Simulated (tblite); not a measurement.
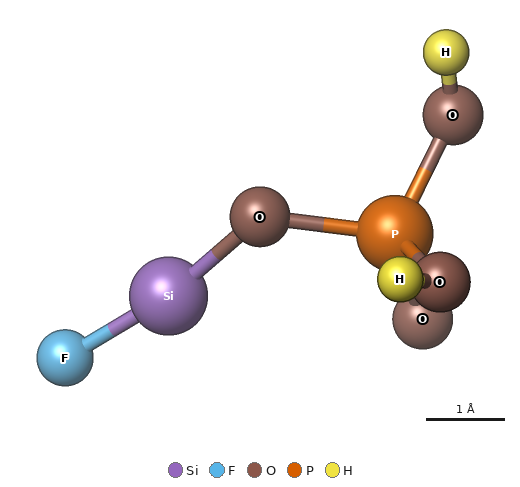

Figure 1. The input geometry (ball-and-stick view, seen at a tilt). Bond lengths as drawn: F–Si 1.69 Å, H–O 0.97 to 0.99 Å, O–P 1.72 to 1.75 Å and O–Si 1.75 Å.

Geometry relaxation, with input and output: SiPH$_{2}$O$_{4}$F

SiPH$_{2}$O$_{4}$F, multiplicity 3, SMILES O=P(O)(O)O[Si]F, computed with GFN2-xTB geometry optimisation, gas phase (tblite 0.8.0).

### The input
```
{"job": {"kind": "relax", "xc": "GFN2-xTB", "basis": "xTB"}, "charge": 0, "multiplicity": 3}
Si     1.290888     0.652916    -0.894194
F      2.548206     0.914454    -2.000272
O     -0.181327     0.435299     0.020043
P     -0.253290     0.269299     1.757146
O      1.258254     0.723350     2.433842
O     -0.612747    -1.375792     2.155371
O     -1.513886     1.272191     2.374420
H     -0.989470    -2.025745     1.512376
H     -2.443475     1.261787     2.114245
```

The first line tells a small driver script what to run in tblite; the rest is the geometry in Å.

Launch command:
```bash
OMP_NUM_THREADS=1 python <driver script> task.json out
```

### The program's output
```
step      E/eV     max force
  0    -714.22799    7.934
  1    -715.59628    4.471
  2    -715.36111   15.970
  3    -716.21033    1.412
  4    -716.37311    1.008
  5    -716.47657    0.674
  6    -716.50045    0.515
  7    -716.56423    0.649
  8    -716.63679    1.262
  9    -716.73354    1.514
 10    -716.84692    1.208
 11    -716.94471    0.958
 12    -717.00598    0.704
 13    -717.07624    1.068
 14    -717.12062    0.854
 15    -717.14220    0.743
 16    -717.16982    0.638
 17    -717.19779    0.576
 18    -717.23055    0.576
 19    -717.24079    0.366
 20    -717.25481    0.396
 21    -717.26669    0.471
 22    -717.28182    0.414
 23    -717.29087    0.248
 24    -717.29840    0.250
 25    -717.30504    0.367
 26    -717.31204    0.446
 27    -717.32302    0.441
 28    -717.33464    0.271
 29    -717.34633    0.357
 30    -717.35815    0.349
 31    -717.36690    0.362
 32    -717.37080    0.159
 33    -717.37528    0.169
 34    -717.37898    0.127
 35    -717.37980    0.076
 36    -717.38022    0.074
 37    -717.38086    0.086
 38    -717.38175    0.110
 39    -717.38296    0.107
 40    -717.38422    0.106
 41    -717.38576    0.119
 42    -717.38801    0.201
 43    -717.39141    0.242
 44    -717.39456    0.173
 45    -717.39523    0.313
 46    -717.39732    0.145
 47    -717.39831    0.113
 48    -717.40057    0.116
 49    -717.40292    0.220
 50    -717.40541    0.233
 51    -717.40728    0.178
 52    -717.40849    0.112
 53    -717.40919    0.111
 54    -717.40982    0.084
 55    -717.41004    0.159
 56    -717.41067    0.069
 57    -717.41090    0.053
 58    -717.41126    0.046
 59    -717.41152    0.044
 60    -717.41179    0.040
 61    -717.41203    0.051
 62    -717.41234    0.056
 63    -717.41314    0.094
 64    -717.41442    0.252
 65    -717.41558    0.267
 66    -717.41706    0.241
 67    -717.41800    0.202
 68    -717.42029    0.283
 69    -717.42186    0.245
 70    -717.42589    0.527
 71    -717.43141    0.289
 72    -717.42635    1.208
 73    -717.44151    0.223
 74    -717.44786    0.210
 75    -717.45005    1.206
 76    -717.46075    0.204
 77    -717.46653    0.264
 78    -717.46582    1.170
 79    -717.47593    0.281
 80    -717.47952    0.301
 81    -717.47775    1.158
 82    -717.48926    0.271
 83    -717.49406    0.273
 84    -717.49481    1.342
 85    -717.51088    0.215
 86    -717.51910    0.228
 87    -717.51604    1.445
 88    -717.53450    0.502
 89    -717.54112    0.181
 90    -717.54146    1.128
 91    -717.55169    0.214
 92    -717.55641    0.193
 93    -717.55574    1.295
 94    -717.57071    0.165
 95    -717.57502    0.060
 96    -717.57431    0.555
 97    -717.57783    0.084
 98    -717.57840    0.074
 99    -717.57897    0.149
100    -717.57930    0.072
101    -717.57944    0.028
102    -717.57955    0.045
103    -717.57972    0.052
104    -717.58007    0.057
105    -717.58060    0.052
106    -717.58110    0.060
107    -717.58153    0.059
108    -717.58190    0.064
109    -717.58205    0.046
110    -717.58235    0.039
111    -717.58284    0.049
112    -717.58367    0.083
113    -717.58406    0.240
114    -717.58526    0.140
115    -717.58807    0.168
116    -717.59146    0.245
117    -717.59036    0.394
118    -717.59584    0.168
119    -717.59800    0.122
120    -717.59869    0.363
121    -717.60079    0.099
122    -717.60164    0.078
123    -717.60287    0.223
124    -717.60433    0.079
125    -717.60500    0.067
126    -717.60623    0.130
127    -717.60678    0.082
128    -717.60724    0.074
129    -717.60798    0.051
130    -717.60844    0.051
131    -717.60885    0.067
132    -717.60923    0.065
133    -717.60962    0.058
134    -717.61007    0.047
135    -717.61039    0.058
136    -717.61071    0.055
137    -717.61108    0.047
138    -717.61162    0.051
139    -717.61201    0.038
140    -717.61217    0.028
141    -717.61223    0.026
142    -717.61228    0.028
143    -717.61235    0.026
144    -717.61243    0.030
145    -717.61249    0.022
146    -717.61255    0.022
147    -717.61262    0.025
148    -717.61274    0.031
149    -717.61287    0.036
150    -717.61298    0.025
151    -717.61303    0.023
152    -717.61306    0.021
153    -717.61308    0.017
154    -717.61309    0.010
155    -717.61310    0.006
```

### Trajectory as extended XYZ (Å, eV, eV/Å), 12 of the 27 frames kept, from step=0 to step=155
```
9
Properties=species:S:1:pos:R:3:forces:R:3 step=0 energy=-714.22799
Si    1.2909    0.6529   -0.8942   -1.4050  -0.4390   1.0900
F     2.5482    0.9145   -2.0003    0.1940   0.1700  -0.2710
O    -0.1813    0.4353    0.0200    0.7000  -0.0850   1.3030
P    -0.2533    0.2693    1.7571    4.7460   1.3430   2.9830
O     1.2583    0.7233    2.4338   -7.0160  -2.0450  -3.0910
O    -0.6127   -1.3758    2.1554   -0.1330   1.9080  -1.2810
O    -1.5139    1.2722    2.3744    1.9460  -1.6590  -1.0620
H    -0.9895   -2.0257    1.5124    0.4730   1.2060   0.5590
H    -2.4435    1.2618    2.1142    0.4940  -0.3980  -0.2310
9
Properties=species:S:1:pos:R:3:forces:R:3 step=12 energy=-717.00598
Si    0.8947    0.4058   -0.9809    0.2080  -0.2540  -0.5490
F     2.3592    0.9771   -1.6623   -0.4570   0.0180   0.5360
O    -0.2035    0.3912    0.2499    0.6770   0.0490   0.1280
P    -0.0925    0.2975    1.8779    0.1580   0.5060  -0.4360
O     1.1483    0.6836    2.5163   -0.1010  -0.2930  -0.2550
O    -0.6607   -1.1649    2.1306    0.1560  -0.2390   0.1520
O    -1.2974    1.2548    2.1912   -0.2950   0.1270   0.4320
H    -0.9573   -1.5853    1.3259   -0.0330  -0.1070  -0.0080
H    -2.0877    0.8679    1.8244   -0.3130   0.1950   0.0010
9
Properties=species:S:1:pos:R:3:forces:R:3 step=30 energy=-717.35815
Si    0.8996    0.0224   -0.9584   -0.0590   0.0270   0.1230
F     2.1054    1.0918   -1.1853    0.0520   0.0460  -0.0080
O    -0.2114    0.5016    0.1459    0.1040   0.0950  -0.0150
P    -0.0508    0.3463    1.7580    0.0300  -0.1280  -0.1100
O     1.2112    0.6805    2.3753   -0.1020   0.1300  -0.2120
O    -0.4271   -1.1858    1.9470   -0.0960  -0.2710   0.1970
O    -1.2817    1.2124    2.2471    0.0680  -0.0240   0.1050
H    -1.0183   -1.6087    1.3243   -0.0260   0.1550   0.0100
H    -2.1237    1.0673    1.8192    0.0300  -0.0310  -0.0890
9
Properties=species:S:1:pos:R:3:forces:R:3 step=42 energy=-717.38801
Si    0.9337    0.0226   -0.9056    0.1270  -0.0110  -0.1560
F     2.0993    1.1438   -1.1131   -0.0140   0.0080   0.0200
O    -0.2513    0.4674    0.1288   -0.1180   0.1020  -0.0100
P    -0.0433    0.3139    1.7282   -0.0810  -0.0430  -0.0040
O     1.2358    0.7217    2.2550    0.0080  -0.0940   0.0280
O    -0.3938   -1.2287    1.9373    0.0340   0.0180   0.0700
O    -1.2792    1.1393    2.2771    0.0430   0.0270   0.0580
H    -1.1100   -1.5619    1.3952    0.0210   0.0260   0.0760
H    -2.0880    1.1098    1.7701   -0.0200  -0.0330  -0.0820
9
Properties=species:S:1:pos:R:3:forces:R:3 step=54 energy=-717.40982
Si    0.9264    0.1398   -0.9882    0.0400  -0.0040  -0.0180
F     2.1199    1.2518   -1.0103   -0.0470  -0.0030   0.0110
O    -0.2733    0.4237    0.0939   -0.0120  -0.0160   0.0140
P    -0.0326    0.2618    1.6894    0.0150  -0.0030   0.0200
O     1.2656    0.6535    2.1819   -0.0220   0.0140   0.0020
O    -0.3706   -1.2696    1.9593    0.0580   0.0280  -0.0010
O    -1.2764    1.0861    2.2356    0.0250  -0.0010   0.0210
H    -1.2367   -1.5547    1.6762   -0.0660  -0.0470  -0.0230
H    -2.0193    1.1353    1.6352    0.0100   0.0310  -0.0250
9
Properties=species:S:1:pos:R:3:forces:R:3 step=72 energy=-717.42635
Si    0.9959    0.1346   -0.9717   -0.1480   0.1130   0.2040
F     1.9303    1.4758   -0.9380   -0.0620  -0.0740  -0.0300
O    -0.2884    0.2496    0.0637    0.1930  -0.1060  -0.0820
P    -0.0547    0.1609    1.6658    0.0080  -0.0420   0.1210
O     1.2441    0.6140    2.1174   -0.1090   0.0880  -0.0280
O    -0.3572   -1.3411    2.0585   -0.2150  -0.0220  -0.2690
O    -1.3669    0.9151    2.1755   -0.4650   0.7310  -0.8370
H    -1.2344   -1.6185    1.7772    0.1970  -0.0010   0.1310
H    -1.7657    1.5375    1.5245    0.6000  -0.6880   0.7910
9
Properties=species:S:1:pos:R:3:forces:R:3 step=84 energy=-717.49481
Si    1.0634    0.1174   -0.9435   -0.0630   0.0920   0.1400
F     1.7133    1.6209   -1.0469   -0.0810  -0.1080   0.0140
O    -0.2290    0.0587    0.0710    0.1700  -0.0520  -0.0890
P    -0.1149    0.1086    1.6884    0.1180   0.0990   0.0080
O     1.1230    0.6706    2.1955   -0.0600  -0.0620  -0.0840
O    -0.4130   -1.3663    2.1462   -0.1000  -0.0720  -0.0830
O    -1.4546    0.9009    2.0279    0.0330   1.0760  -0.7090
H    -1.1751   -1.7766    1.7294    0.0730   0.1670   0.0990
H    -1.4100    1.7935    1.6049   -0.0900  -1.1400   0.7040
9
Properties=species:S:1:pos:R:3:forces:R:3 step=102 energy=-717.57955
Si    1.2086    0.0940   -0.9208    0.0180   0.0090  -0.0040
F     1.6299    1.6644   -1.1143   -0.0200  -0.0030   0.0010
O    -0.1303   -0.0700    0.0061    0.0080  -0.0150  -0.0030
P    -0.1217    0.1020    1.6110    0.0010   0.0030  -0.0010
O     1.0555    0.7586    2.1460    0.0120  -0.0010   0.0000
O    -0.3994   -1.3572    2.1341    0.0110   0.0160   0.0170
O    -1.5146    0.8408    1.8398    0.0100   0.0040   0.0050
H    -1.2506   -1.6871    1.8488   -0.0320  -0.0260  -0.0170
H    -1.3742    1.7822    1.9224   -0.0090   0.0120   0.0020
9
Properties=species:S:1:pos:R:3:forces:R:3 step=114 energy=-717.58526
Si    1.2425    0.1412   -0.8974   -0.0220   0.0200   0.0300
F     1.3487    1.7621   -1.1218   -0.0330  -0.0370   0.0140
O    -0.0242   -0.2764    0.0549    0.0670  -0.0090  -0.0680
P    -0.1021    0.0642    1.6277    0.0430   0.0230  -0.0280
O     1.0725    0.7130    2.1794    0.0130  -0.0470   0.0430
O    -0.5068   -1.3282    2.2494    0.0790   0.1130  -0.0210
O    -1.4432    0.9229    1.6897   -0.0320  -0.1130   0.0270
H    -1.2617   -1.6982    1.7961   -0.1090  -0.0760   0.0030
H    -1.2226    1.8272    1.8950   -0.0060   0.1260  -0.0010
9
Properties=species:S:1:pos:R:3:forces:R:3 step=126 energy=-717.60623
Si    1.1352    0.2962   -0.9048   -0.0030   0.0900  -0.0050
F     0.8767    1.9197   -0.7813   -0.0170  -0.1290  -0.0120
O     0.1108   -0.5242    0.0823   -0.0040   0.0330  -0.0170
P    -0.0130   -0.0270    1.6130    0.0590  -0.0240   0.0660
O     1.2133    0.5134    2.1686   -0.0160   0.0270   0.0160
O    -0.6081   -1.2943    2.3246   -0.0260  -0.0370  -0.0520
O    -1.2511    0.9756    1.5512    0.0300   0.0770  -0.0200
H    -1.4104   -1.6155    1.9121    0.0000   0.0240   0.0150
H    -0.9504    1.8839    1.5072   -0.0240  -0.0610   0.0090
9
Properties=species:S:1:pos:R:3:forces:R:3 step=144 energy=-717.61243
Si    1.1400    0.3173   -0.9037    0.0180   0.0120  -0.0030
F     0.7056    1.9021   -0.8330   -0.0050  -0.0080  -0.0070
O     0.2065   -0.5570    0.1206   -0.0010  -0.0010   0.0000
P     0.0157   -0.0382    1.6382   -0.0010   0.0100   0.0150
O     1.2125    0.4930    2.2617    0.0170   0.0020  -0.0100
O    -0.6428   -1.2941    2.3123   -0.0190  -0.0230  -0.0080
O    -1.1999    0.9854    1.5000   -0.0170  -0.0090   0.0070
H    -1.4475   -1.5693    1.8724    0.0020   0.0020   0.0090
H    -0.8868    1.8886    1.5047    0.0060   0.0150  -0.0040
9
Properties=species:S:1:pos:R:3:forces:R:3 step=155 energy=-717.61310
Si    1.1668    0.3235   -0.8908   -0.0010   0.0030   0.0050
F     0.6990    1.9004   -0.8709    0.0010  -0.0010  -0.0010
O     0.2081   -0.5404    0.1183   -0.0050  -0.0020   0.0020
P     0.0151   -0.0413    1.6431    0.0040   0.0010  -0.0010
O     1.2148    0.4841    2.2664    0.0010  -0.0010   0.0010
O    -0.6425   -1.3048    2.3045    0.0040   0.0000  -0.0010
O    -1.2040    0.9806    1.5203   -0.0010  -0.0040  -0.0030
H    -1.4622   -1.5585    1.8801   -0.0030  -0.0010  -0.0010
H    -0.8918    1.8841    1.5019    0.0010   0.0050   0.0010
```

### Key numbers

```json
{"quantity": "outcome", "value": "converged"}
{"quantity": "total energy", "value": "−717.6131 eV"}
{"quantity": "hardware", "value": "1 CPU thread, shared host"}
{"quantity": "wall time", "value": "1.6 s"}
{"quantity": "peak memory", "value": "0.17 GiB"}
```

Hardware used: one thread of Arm Neoverse V2. The machine was shared with other jobs.
